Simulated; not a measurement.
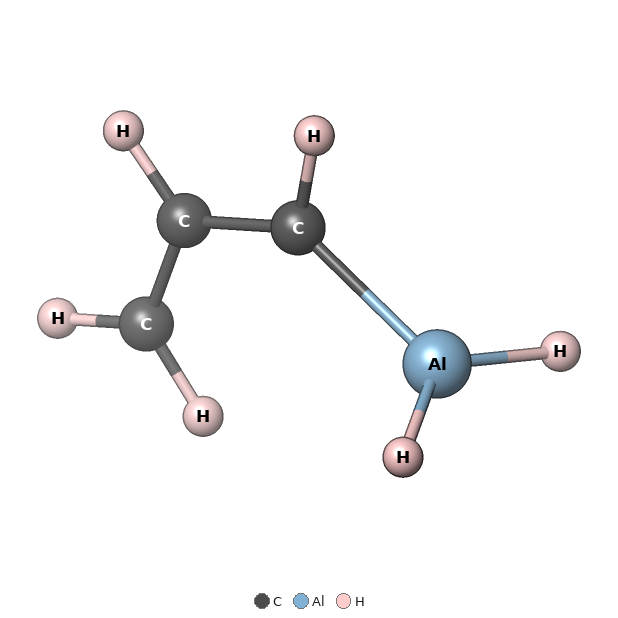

Distant atoms are faded towards the background colour. The species has charge +1 and is a spin singlet. The geometry was computed by an optimisation with PBE-D4/def2-SVP. No frequency run is at hand to confirm it as a minimum.

### Which symmetry elements does this geometry have?

It has 1 mirror plane, so the point group is Cs. The group has 2 operations. The geometry is achiral, and symmetry allows a dipole moment.

Timing: the calculation behind this (10 atoms in its input) took 15 s (wall time) on 2 threads of Intel Xeon at 2.3 GHz. The host was shared, and the program was a development build.
